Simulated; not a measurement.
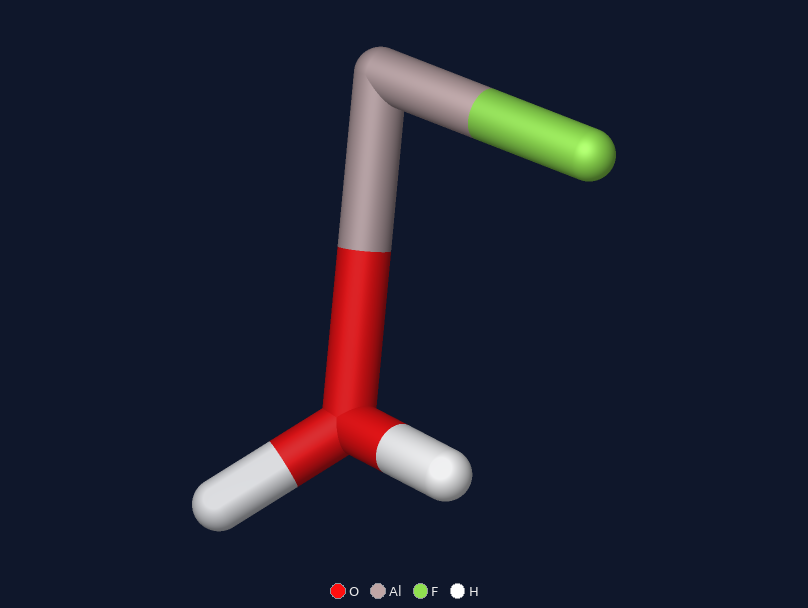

Rendered structure (stick style).

The computed structure is the end point of a PBE0-D4/def2-TZVP optimisation. No frequency run is at hand to confirm it as a minimum.

Description:

The molecule is AlFH2O. The point group is C1. Coordination: 1 O trigonal pyramidal; 1 Al bent.

More results for the same structure follow; atom numbers are the same in all pictures, views and colours differ.

**Electronic properties**

No frequency run is at hand to confirm it as a minimum. Properties computed with RKS PBE0-D4/def2-TZVPP.

What does the calculation give?

- HOMO energy (Kohn–Sham orbital): −5.92 eV
- LUMO energy (Kohn–Sham orbital): −0.70 eV
- HOMO–LUMO gap: 5.22 eV

**Dipole moment**

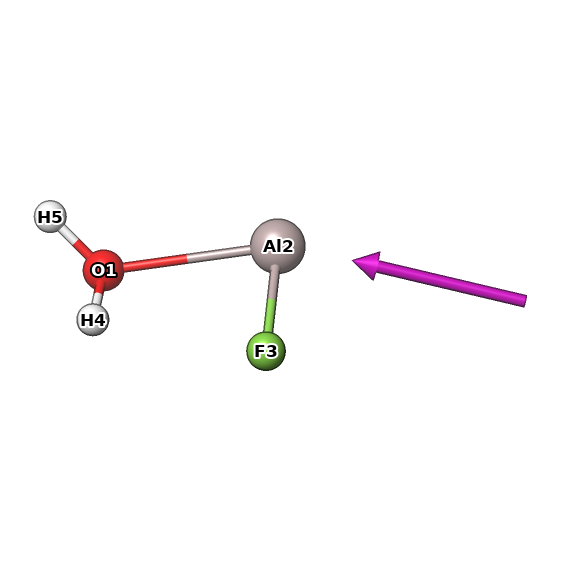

The arrow beside the molecule shows the direction of the dipole moment, from the negative to the positive end (its length means nothing). No frequency run is at hand to confirm it as a minimum. Level of theory: RKS PBE0-D4/def2-TZVP.

How large is the dipole moment?

3.88 D; it points from the side of Al2, F3 to the side of H5 (the outermost atoms at the two ends).

**Charges**

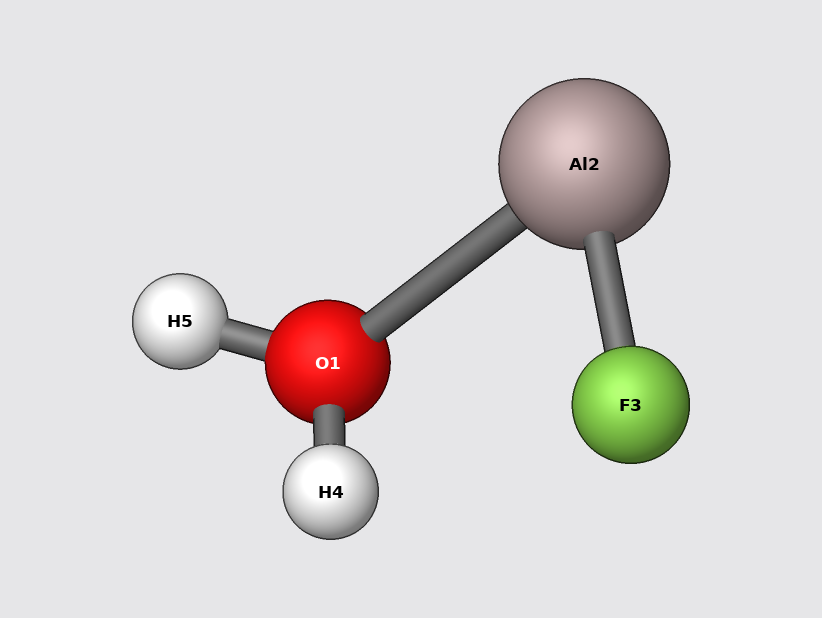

The questions are on Mulliken charges. No frequency run is at hand to confirm it as a minimum. Level of theory: RKS PBE0-D4/def2-TZVP.

Which atom carries the highest charge (most positive or least negative)?

H4 (0.36 e).

And the lowest?

O1 (−0.55 e).

List the Mulliken charges.

```csv
atom,value (e)
O1,−0.55
Al2,0.25
F3,−0.39
H4,0.36
H5,0.34
```

Mulliken values depend strongly on the basis set and can even reverse the polarity of a bond.

Wall times with 5 atoms in the input: PBE0-D4/def2-TZVPP, 1.2 s; PBE0-D4/def2-TZVP, 14 s. They ran on 2 threads of Arm Neoverse V1. Launch command: `dft run in.yaml --threads 2 --pin off --events-out ev --progress --plain --max-ram 4352MiB`. Each time covers all that its run computed. The hosts were shared with other jobs. The program was a development build.
